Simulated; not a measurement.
# C₂HGeN (SMILES C#C[N+]#[Ge-]): what the fields show

```xyz
5

C     0.0000    0.0000   -1.3752
C     0.0000    0.0000   -0.1537
Ge    0.0000    0.0000    2.8291
N     0.0000    0.0000    1.1393
H     0.0000    0.0000   -2.4395
```

Geometry: B3LYP/6-31G*.

Computed with an electronic-structure code, isolated molecule in a Gaussian basis; Kohn-Sham density functional theory, functional PBE0.

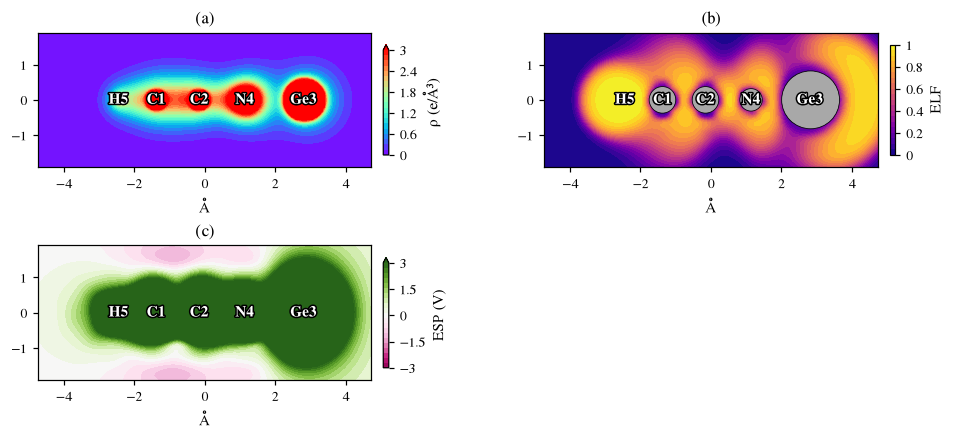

Figure 1. (a) total electron density; (b) ELF; (c) molecular electrostatic potential on a plane that holds the molecular axis. Grey discs cover the atomic cores in the ELF map.

**Read the bonding off the picture.**

Atoms in the plane: C, Ge, N and H. C–C (1.22 Å): ρ at the midpoint is about 2.7 e/Å³; the ELF peaks at about 0.85 between the atoms (a short, multiple covalent bond). C–N (1.29 Å): ρ is about 2.6 e/Å³ halfway; the ELF peaks at about 0.90 between the atoms: a covalent bond. Ge–N (1.69 Å): the density is about 1.2 e/Å³ at the midpoint; the ELF peaks at about 0.80 in the valence shell of N, 0.6 Å from its nucleus, and is about 0.30 at the midpoint. C–H (1.06 Å): the density is about 2.1 e/Å³ at the midpoint; the ELF climbs to about 1 towards the hydrogen, as it does in any bond to H (an ordinary covalent bond to hydrogen). In this plane, outside the dense part of the molecule, the potential is most negative (−1.2 V) near C1.

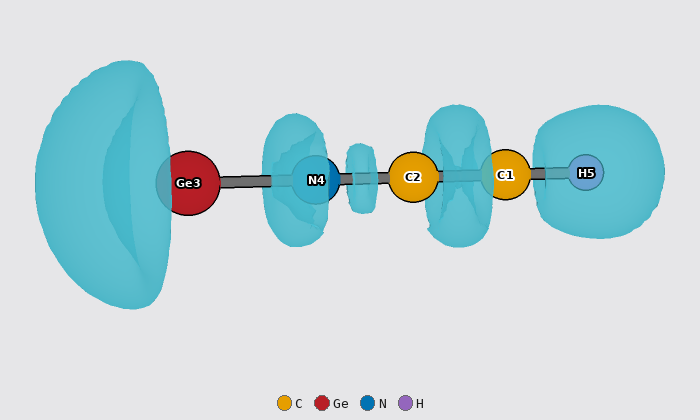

Figure 2. Isosurface of the electron localisation function at 0.8 (cyan), seen from one side. Only the valence region is drawn (cores and ρ < 0.01 e/Å³ removed).

**What do the ELF domains correspond to?**

The surface consists of one region between bonded C–C atoms (shared pairs), one region between bonded C–N atoms (shared pairs), one region around a hydrogen nucleus, one lobe on Ge, pointing away from the bonds (lone pairs) and one region wrapped around N (its valence shell).

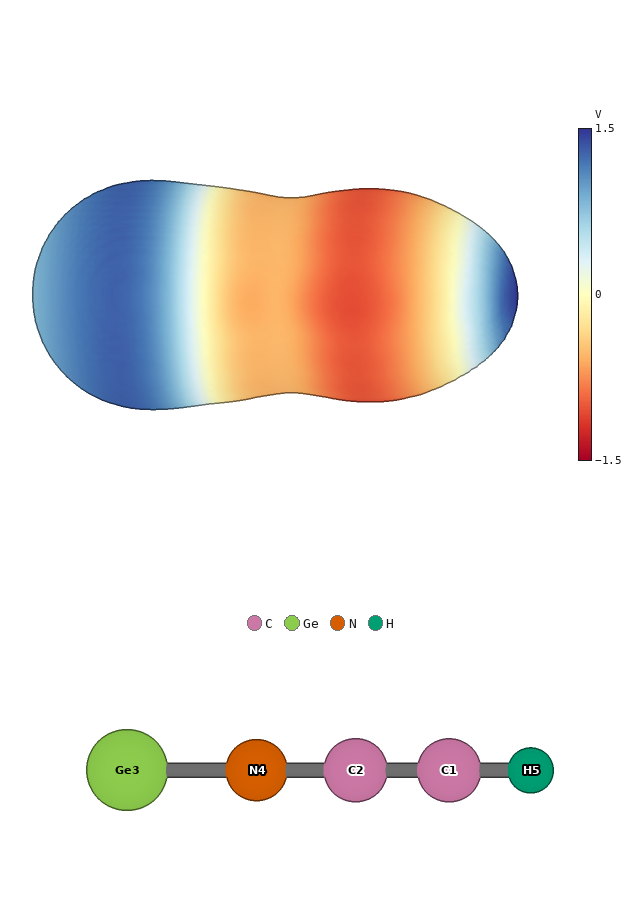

Figure 3. The electrostatic potential painted on the density surface at 0.002 e/bohr³, seen across its widest extent; red is negative and blue positive. The bare structure is drawn below in the same view.

**Describe the electrostatic potential map.**

The most negative region (about −1.1 V, or −25 kcal/mol for a unit charge) lies over C1 and C2, the most positive (about +1.4 V, or +32 kcal/mol for a unit charge) over H5.

Time and hardware: the run behind this (5 atoms in its input) took 8.1 s of wall time on one thread of Arm Neoverse V1. Command: `dft run input.yaml --threads 1 --pin off --max-ram 2610MiB --events-out events.jsonl --progress --plain --runs-dir runs`. The host was shared, so the time is rough. The program was a development build.
